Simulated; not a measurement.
# CH₈AlFN₂: molecular dynamics (part 1 of 3)

The run: molecular dynamics of CH₈AlFN₂. Method and program: RKS B3LYP-D4/6-31G*.

It belongs to a series of runs on one base structure; here: dynamics from the highest image of the converged band. Figures and captions count atoms from 1; the log counts them from 0 in places.

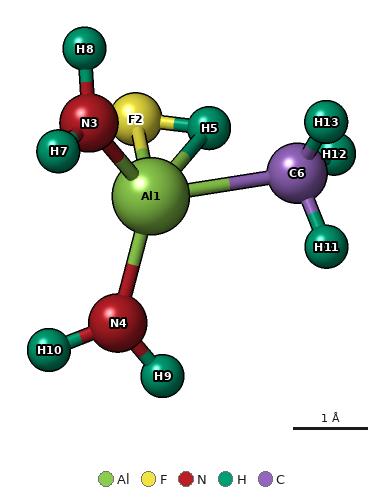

Figure 1. The input geometry (ball-and-stick view, seen at a tilt; atoms are numbered from 1 in the order of the input). Sticks mark near contacts. Bond lengths as drawn: Al–C 2.06 Å, Al–F 2.00 Å, Al–H 1.96 Å, Al–N 1.79 Å, C–H 1.10 Å, F–H 1.02 Å and H–N 1.01 Å.

Input file:
```yaml
crystal:
  periodic: [false, false, false]
  atoms:
    - { symbol: Al, position_ang: [-0.173163, 0.318929, 0.185386] }
    - { symbol: F, position_ang: [-0.494556, 0.89218, -1.699216] }
    - { symbol: "N", position_ang: [0.763192, 1.670014, 0.886342] }
    - { symbol: "N", position_ang: [-1.647624, -0.232359, 1.029671] }
    - { symbol: H, position_ang: [-0.007396, 0.001436, -1.743545] }
    - { symbol: C, position_ang: [0.768244, -1.22758, -0.792305] }
    - { symbol: H, position_ang: [0.759129, 1.89446, 1.87261] }
    - { symbol: H, position_ang: [1.422866, 2.259681, 0.396456] }
    - { symbol: H, position_ang: [-2.040917, -1.161093, 0.951582] }
    - { symbol: H, position_ang: [-2.278995, 0.371493, 1.539988] }
    - { symbol: H, position_ang: [0.413901, -2.071226, -0.183671] }
    - { symbol: H, position_ang: [0.671027, -1.597086, -1.827781] }
    - { symbol: H, position_ang: [1.844291, -1.118948, -0.615513] }
basis:
  gaussian: { orbitals: "6-31G*" }
hamiltonian:
  xc: b3lyp
  dispersion: d4
md:
  timestep: 0.5
  n_steps: 200
  ensemble: nve
  temperature: 100.0
  initial_velocities: maxwell_boltzmann
  seed: 9042
```

Run as:
```bash
dft run input.yaml --threads 2 --pin off --max-ram 3072MiB --backend cpu --events-out ev --progress --plain --runs-dir out
```

Log:
```
Engine: dft, aarch64-unknown-linux-gnu
Functional definition: B3LYP
  parameter a0 = 0.2
  parameter ax = 0.72
  parameter ac = 0.81
  exchange = (1 - a0 - ax)*slater_x + ax*b88_x + a0*exact_x
  correlation = (1 - ac)*vwn_rpa_c + ac*lyp_c
1060 factors; integrals over basis functions are off by at most 4.2e-4 eV
mean field evaluation 1: about -13446.1588 eV, gradient 9.3e1 eV
mean field evaluation 2: about -13425.2788 eV, gradient 1.3e2 eV
mean field evaluation 4: about -13463.1401 eV, gradient 6.7e0 eV
mean field evaluation 8: about -13463.2374 eV, gradient 2.1e-1 eV
mean field evaluation 16: about -13463.2374 eV, gradient 2.3e-5 eV
mean field -13463.23744909 eV, -494.7648505440 hartree, gradient 2.3e-5 eV, S^2 0.000000; 0 other end points of the search recorded, 0 dependent functions left out
the calculation of the forces begins
reference -13463.23771646 eV, -494.7648603698 hartree; 25, 25 occupied and 70, 70 virtual orbitals, 1060 factors
md step     0: t =     0.00 fs  T =   100.0 K  F+E_penalty+E_count = -13463.59950190 eV  E_kin = 0.142186 eV  conserved = -13463.45731590 eV  (26 SCF iters)
these checks for a lower state are left out or cut short: starts, cluster_reference, orbital_swaps, neighbouring_geometries, increment
1060 factors; integrals over basis functions are off by at most 4.3e-4 eV
mean field -13463.23272709 eV, -494.7646770138 hartree, gradient 8.2e-5 eV, S^2 0.000000; 0 other end points of the search recorded, 0 dependent functions left out
the calculation of the forces begins
reference -13463.23299462 eV, -494.7646868451 hartree; 25, 25 occupied and 70, 70 virtual orbitals, 1060 factors
md step     1: t =     0.50 fs  T =    96.6 K  F+E_penalty+E_count = -13463.59450195 eV  E_kin = 0.137314 eV  conserved = -13463.45718746 eV  (27 SCF iters)
[... from here on the SCF iterations and repeated set-up lines of each step are left out, up to the last step ...]
md step     2: t =     1.00 fs  T =    87.5 K  F+E_penalty+E_count = -13463.58127320 eV  E_kin = 0.124366 eV  conserved = -13463.45690712 eV  (27 SCF iters)
md step     3: t =     1.50 fs  T =    75.6 K  F+E_penalty+E_count = -13463.56413486 eV  E_kin = 0.107551 eV  conserved = -13463.45658431 eV  (27 SCF iters)
md step     4: t =     2.00 fs  T =    64.6 K  F+E_penalty+E_count = -13463.54813028 eV  E_kin = 0.091808 eV  conserved = -13463.45632249 eV  (23 SCF iters)
md step     5: t =     2.50 fs  T =    57.1 K  F+E_penalty+E_count = -13463.53738114 eV  E_kin = 0.081188 eV  conserved = -13463.45619334 eV  (23 SCF iters)
md step     6: t =     3.00 fs  T =    54.6 K  F+E_penalty+E_count = -13463.53392903 eV  E_kin = 0.077703 eV  conserved = -13463.45622603 eV  (23 SCF iters)
md step     7: t =     3.50 fs  T =    56.9 K  F+E_penalty+E_count = -13463.53725855 eV  E_kin = 0.080854 eV  conserved = -13463.45640502 eV  (23 SCF iters)
md step     8: t =     4.00 fs  T =    61.8 K  F+E_penalty+E_count = -13463.54455273 eV  E_kin = 0.087880 eV  conserved = -13463.45667225 eV  (24 SCF iters)
md step     9: t =     4.50 fs  T =    66.6 K  F+E_penalty+E_count = -13463.55163558 eV  E_kin = 0.094699 eV  conserved = -13463.45693667 eV  (27 SCF iters)
md step    10: t =     5.00 fs  T =    68.5 K  F+E_penalty+E_count = -13463.55442606 eV  E_kin = 0.097329 eV  conserved = -13463.45709693 eV  (26 SCF iters)
md step    11: t =     5.50 fs  T =    65.7 K  F+E_penalty+E_count = -13463.55052043 eV  E_kin = 0.093440 eV  conserved = -13463.45707999 eV  (27 SCF iters)
md step    12: t =     6.00 fs  T =    58.7 K  F+E_penalty+E_count = -13463.54029677 eV  E_kin = 0.083414 eV  conserved = -13463.45688238 eV  (27 SCF iters)
md step    13: t =     6.50 fs  T =    49.5 K  F+E_penalty+E_count = -13463.52691614 eV  E_kin = 0.070328 eV  conserved = -13463.45658818 eV  (24 SCF iters)
md step    14: t =     7.00 fs  T =    41.3 K  F+E_penalty+E_count = -13463.51499812 eV  E_kin = 0.058664 eV  conserved = -13463.45633392 eV  (23 SCF iters)
md step    15: t =     7.50 fs  T =    36.8 K  F+E_penalty+E_count = -13463.50852419 eV  E_kin = 0.052291 eV  conserved = -13463.45623345 eV  (23 SCF iters)
md step    16: t =     8.00 fs  T =    37.1 K  F+E_penalty+E_count = -13463.50909619 eV  E_kin = 0.052780 eV  conserved = -13463.45631570 eV  (23 SCF iters)
md step    17: t =     8.50 fs  T =    41.5 K  F+E_penalty+E_count = -13463.51547396 eV  E_kin = 0.058952 eV  conserved = -13463.45652158 eV  (23 SCF iters)
md step    18: t =     9.00 fs  T =    47.6 K  F+E_penalty+E_count = -13463.52445905 eV  E_kin = 0.067709 eV  conserved = -13463.45675017 eV  (23 SCF iters)
md step    19: t =     9.50 fs  T =    53.1 K  F+E_penalty+E_count = -13463.53244623 eV  E_kin = 0.075534 eV  conserved = -13463.45691244 eV  (23 SCF iters)
md step    20: t =    10.00 fs  T =    56.2 K  F+E_penalty+E_count = -13463.53682537 eV  E_kin = 0.079864 eV  conserved = -13463.45696183 eV  (27 SCF iters)
md step    21: t =    10.50 fs  T =    56.1 K  F+E_penalty+E_count = -13463.53673280 eV  E_kin = 0.079832 eV  conserved = -13463.45690058 eV  (27 SCF iters)
md step    22: t =    11.00 fs  T =    53.6 K  F+E_penalty+E_count = -13463.53303685 eV  E_kin = 0.076268 eV  conserved = -13463.45676906 eV  (23 SCF iters)
md step    23: t =    11.50 fs  T =    50.0 K  F+E_penalty+E_count = -13463.52771890 eV  E_kin = 0.071093 eV  conserved = -13463.45662572 eV  (23 SCF iters)
md step    24: t =    12.00 fs  T =    46.7 K  F+E_penalty+E_count = -13463.52296121 eV  E_kin = 0.066436 eV  conserved = -13463.45652559 eV  (23 SCF iters)
md step    25: t =    12.50 fs  T =    44.9 K  F+E_penalty+E_count = -13463.52028703 eV  E_kin = 0.063785 eV  conserved = -13463.45650198 eV  (23 SCF iters)
md step    26: t =    13.00 fs  T =    44.7 K  F+E_penalty+E_count = -13463.52004860 eV  E_kin = 0.063494 eV  conserved = -13463.45655441 eV  (23 SCF iters)
md step    27: t =    13.50 fs  T =    45.6 K  F+E_penalty+E_count = -13463.52144570 eV  E_kin = 0.064798 eV  conserved = -13463.45664728 eV  (24 SCF iters)
md step    28: t =    14.00 fs  T =    46.7 K  F+E_penalty+E_count = -13463.52308576 eV  E_kin = 0.066363 eV  conserved = -13463.45672309 eV  (24 SCF iters)
md step    29: t =    14.50 fs  T =    47.2 K  F+E_penalty+E_count = -13463.52386760 eV  E_kin = 0.067137 eV  conserved = -13463.45673104 eV  (24 SCF iters)
md step    30: t =    15.00 fs  T =    47.2 K  F+E_penalty+E_count = -13463.52373432 eV  E_kin = 0.067071 eV  conserved = -13463.45666324 eV  (24 SCF iters)
md step    31: t =    15.50 fs  T =    47.3 K  F+E_penalty+E_count = -13463.52375834 eV  E_kin = 0.067186 eV  conserved = -13463.45657260 eV  (24 SCF iters)
md step    32: t =    16.00 fs  T =    48.4 K  F+E_penalty+E_count = -13463.52532628 eV  E_kin = 0.068782 eV  conserved = -13463.45654433 eV  (24 SCF iters)
md step    33: t =    16.50 fs  T =    50.8 K  F+E_penalty+E_count = -13463.52887498 eV  E_kin = 0.072248 eV  conserved = -13463.45662740 eV  (24 SCF iters)
md step    34: t =    17.00 fs  T =    53.7 K  F+E_penalty+E_count = -13463.53317926 eV  E_kin = 0.076395 eV  conserved = -13463.45678384 eV  (24 SCF iters)
md step    35: t =    17.50 fs  T =    55.6 K  F+E_penalty+E_count = -13463.53591958 eV  E_kin = 0.079010 eV  conserved = -13463.45690986 eV  (26 SCF iters)
md step    36: t =    18.00 fs  T =    55.1 K  F+E_penalty+E_count = -13463.53521631 eV  E_kin = 0.078301 eV  conserved = -13463.45691535 eV  (26 SCF iters)
md step    37: t =    18.50 fs  T =    52.2 K  F+E_penalty+E_count = -13463.53097337 eV  E_kin = 0.074183 eV  conserved = -13463.45679066 eV  (25 SCF iters)
md step    38: t =    19.00 fs  T =    48.1 K  F+E_penalty+E_count = -13463.52505022 eV  E_kin = 0.068444 eV  conserved = -13463.45660610 eV  (22 SCF iters)
md step    39: t =    19.50 fs  T =    44.9 K  F+E_penalty+E_count = -13463.52023501 eV  E_kin = 0.063777 eV  conserved = -13463.45645787 eV  (23 SCF iters)
md step    40: t =    20.00 fs  T =    43.9 K  F+E_penalty+E_count = -13463.51879944 eV  E_kin = 0.062390 eV  conserved = -13463.45640927 eV  (23 SCF iters)
md step    41: t =    20.50 fs  T =    45.7 K  F+E_penalty+E_count = -13463.52150671 eV  E_kin = 0.065039 eV  conserved = -13463.45646800 eV  (23 SCF iters)
md step    42: t =    21.00 fs  T =    49.8 K  F+E_penalty+E_count = -13463.52744444 eV  E_kin = 0.070844 eV  conserved = -13463.45660084 eV  (23 SCF iters)
md step    43: t =    21.50 fs  T =    54.7 K  F+E_penalty+E_count = -13463.53450286 eV  E_kin = 0.077742 eV  conserved = -13463.45676107 eV  (23 SCF iters)
md step    44: t =    22.00 fs  T =    58.5 K  F+E_penalty+E_count = -13463.54010429 eV  E_kin = 0.083199 eV  conserved = -13463.45690568 eV  (27 SCF iters)
md step    45: t =    22.50 fs  T =    59.7 K  F+E_penalty+E_count = -13463.54191795 eV  E_kin = 0.084922 eV  conserved = -13463.45699604 eV  (27 SCF iters)
md step    46: t =    23.00 fs  T =    57.3 K  F+E_penalty+E_count = -13463.53850938 eV  E_kin = 0.081513 eV  conserved = -13463.45699679 eV  (26 SCF iters)
md step    47: t =    23.50 fs  T =    51.4 K  F+E_penalty+E_count = -13463.52991905 eV  E_kin = 0.073036 eV  conserved = -13463.45688314 eV  (26 SCF iters)
md step    48: t =    24.00 fs  T =    43.1 K  F+E_penalty+E_count = -13463.51801816 eV  E_kin = 0.061353 eV  conserved = -13463.45666521 eV  (27 SCF iters)
md step    49: t =    24.50 fs  T =    35.1 K  F+E_penalty+E_count = -13463.50628936 eV  E_kin = 0.049880 eV  conserved = -13463.45640911 eV  (23 SCF iters)
md step    50: t =    25.00 fs  T =    29.9 K  F+E_penalty+E_count = -13463.49875089 eV  E_kin = 0.042525 eV  conserved = -13463.45622630 eV  (23 SCF iters)
md step    51: t =    25.50 fs  T =    29.5 K  F+E_penalty+E_count = -13463.49823186 eV  E_kin = 0.042014 eV  conserved = -13463.45621770 eV  (23 SCF iters)
md step    52: t =    26.00 fs  T =    34.1 K  F+E_penalty+E_count = -13463.50485083 eV  E_kin = 0.048446 eV  conserved = -13463.45640529 eV  (23 SCF iters)
md step    53: t =    26.50 fs  T =    41.5 K  F+E_penalty+E_count = -13463.51570278 eV  E_kin = 0.058994 eV  conserved = -13463.45670915 eV  (24 SCF iters)
md step    54: t =    27.00 fs  T =    48.6 K  F+E_penalty+E_count = -13463.52608444 eV  E_kin = 0.069092 eV  conserved = -13463.45699198 eV  (24 SCF iters)
md step    55: t =    27.50 fs  T =    52.4 K  F+E_penalty+E_count = -13463.53160203 eV  E_kin = 0.074469 eV  conserved = -13463.45713275 eV  (27 SCF iters)
md step    56: t =    28.00 fs  T =    51.3 K  F+E_penalty+E_count = -13463.53005026 eV  E_kin = 0.072971 eV  conserved = -13463.45707935 eV  (27 SCF iters)
md step    57: t =    28.50 fs  T =    46.0 K  F+E_penalty+E_count = -13463.52224548 eV  E_kin = 0.065385 eV  conserved = -13463.45686005 eV  (27 SCF iters)
md step    58: t =    29.00 fs  T =    38.7 K  F+E_penalty+E_count = -13463.51160230 eV  E_kin = 0.055038 eV  conserved = -13463.45656425 eV  (24 SCF iters)
md step    59: t =    29.50 fs  T =    32.6 K  F+E_penalty+E_count = -13463.50273062 eV  E_kin = 0.046421 eV  conserved = -13463.45630919 eV  (23 SCF iters)
md step    60: t =    30.00 fs  T =    30.5 K  F+E_penalty+E_count = -13463.49960682 eV  E_kin = 0.043412 eV  conserved = -13463.45619493 eV  (23 SCF iters)
md step    61: t =    30.50 fs  T =    33.6 K  F+E_penalty+E_count = -13463.50401250 eV  E_kin = 0.047746 eV  conserved = -13463.45626603 eV  (23 SCF iters)
md step    62: t =    31.00 fs  T =    41.0 K  F+E_penalty+E_count = -13463.51483953 eV  E_kin = 0.058345 eV  conserved = -13463.45649458 eV  (23 SCF iters)
md step    63: t =    31.50 fs  T =    50.4 K  F+E_penalty+E_count = -13463.52852071 eV  E_kin = 0.071727 eV  conserved = -13463.45679343 eV  (23 SCF iters)
md step    64: t =    32.00 fs  T =    58.6 K  F+E_penalty+E_count = -13463.54039051 eV  E_kin = 0.083341 eV  conserved = -13463.45704960 eV  (27 SCF iters)
md step    65: t =    32.50 fs  T =    62.8 K  F+E_penalty+E_count = -13463.54645460 eV  E_kin = 0.089290 eV  conserved = -13463.45716451 eV  (27 SCF iters)
md step    66: t =    33.00 fs  T =    61.8 K  F+E_penalty+E_count = -13463.54493342 eV  E_kin = 0.087843 eV  conserved = -13463.45709001 eV  (27 SCF iters)
md step    67: t =    33.50 fs  T =    56.4 K  F+E_penalty+E_count = -13463.53699801 eV  E_kin = 0.080144 eV  conserved = -13463.45685421 eV  (27 SCF iters)
md step    68: t =    34.00 fs  T =    49.1 K  F+E_penalty+E_count = -13463.52630941 eV  E_kin = 0.069749 eV  conserved = -13463.45656029 eV  (27 SCF iters)
md step    69: t =    34.50 fs  T =    43.0 K  F+E_penalty+E_count = -13463.51741602 eV  E_kin = 0.061074 eV  conserved = -13463.45634180 eV  (23 SCF iters)
md step    70: t =    35.00 fs  T =    40.4 K  F+E_penalty+E_count = -13463.51370668 eV  E_kin = 0.057417 eV  conserved = -13463.45629015 eV  (23 SCF iters)
md step    71: t =    35.50 fs  T =    41.9 K  F+E_penalty+E_count = -13463.51600961 eV  E_kin = 0.059605 eV  conserved = -13463.45640456 eV  (23 SCF iters)
md step    72: t =    36.00 fs  T =    46.4 K  F+E_penalty+E_count = -13463.52257914 eV  E_kin = 0.065975 eV  conserved = -13463.45660447 eV  (23 SCF iters)
md step    73: t =    36.50 fs  T =    51.7 K  F+E_penalty+E_count = -13463.53028920 eV  E_kin = 0.073497 eV  conserved = -13463.45679217 eV  (27 SCF iters)
md step    74: t =    37.00 fs  T =    55.7 K  F+E_penalty+E_count = -13463.53614432 eV  E_kin = 0.079240 eV  conserved = -13463.45690407 eV  (27 SCF iters)
md step    75: t =    37.50 fs  T =    57.2 K  F+E_penalty+E_count = -13463.53831012 eV  E_kin = 0.081386 eV  conserved = -13463.45692388 eV  (26 SCF iters)
md step    76: t =    38.00 fs  T =    56.0 K  F+E_penalty+E_count = -13463.53642661 eV  E_kin = 0.079561 eV  conserved = -13463.45686516 eV  (27 SCF iters)
md step    77: t =    38.50 fs  T =    52.5 K  F+E_penalty+E_count = -13463.53142147 eV  E_kin = 0.074668 eV  conserved = -13463.45675375 eV  (24 SCF iters)
md step    78: t =    39.00 fs  T =    48.2 K  F+E_penalty+E_count = -13463.52509493 eV  E_kin = 0.068474 eV  conserved = -13463.45662065 eV  (24 SCF iters)
md step    79: t =    39.50 fs  T =    44.4 K  F+E_penalty+E_count = -13463.51959191 eV  E_kin = 0.063087 eV  conserved = -13463.45650468 eV  (24 SCF iters)
md step    80: t =    40.00 fs  T =    42.4 K  F+E_penalty+E_count = -13463.51676104 eV  E_kin = 0.060312 eV  conserved = -13463.45644938 eV  (24 SCF iters)
md step    81: t =    40.50 fs  T =    42.9 K  F+E_penalty+E_count = -13463.51747768 eV  E_kin = 0.060993 eV  conserved = -13463.45648444 eV  (24 SCF iters)
md step    82: t =    41.00 fs  T =    45.4 K  F+E_penalty+E_count = -13463.52120251 eV  E_kin = 0.064599 eV  conserved = -13463.45660395 eV  (24 SCF iters)
md step    83: t =    41.50 fs  T =    48.8 K  F+E_penalty+E_count = -13463.52610942 eV  E_kin = 0.069354 eV  conserved = -13463.45675508 eV  (24 SCF iters)
md step    84: t =    42.00 fs  T =    51.4 K  F+E_penalty+E_count = -13463.52990782 eV  E_kin = 0.073048 eV  conserved = -13463.45686015 eV  (24 SCF iters)
md step    85: t =    42.50 fs  T =    52.2 K  F+E_penalty+E_count = -13463.53101924 eV  E_kin = 0.074157 eV  conserved = -13463.45686183 eV  (27 SCF iters)
md step    86: t =    43.00 fs  T =    51.1 K  F+E_penalty+E_count = -13463.52941725 eV  E_kin = 0.072651 eV  conserved = -13463.45676591 eV  (23 SCF iters)
md step    87: t =    43.50 fs  T =    49.2 K  F+E_penalty+E_count = -13463.52652743 eV  E_kin = 0.069887 eV  conserved = -13463.45664071 eV  (23 SCF iters)
md step    88: t =    44.00 fs  T =    47.6 K  F+E_penalty+E_count = -13463.52420587 eV  E_kin = 0.067637 eV  conserved = -13463.45656840 eV  (26 SCF iters)
```

Timing: the B3LYP-D4/6-31G* dynamics run behind this (13 atoms in its input) needed 14 min (wall time) on 2 threads of Arm Neoverse N1, with a peak memory of 0.2 GiB. The host was shared, and the program was a development build.
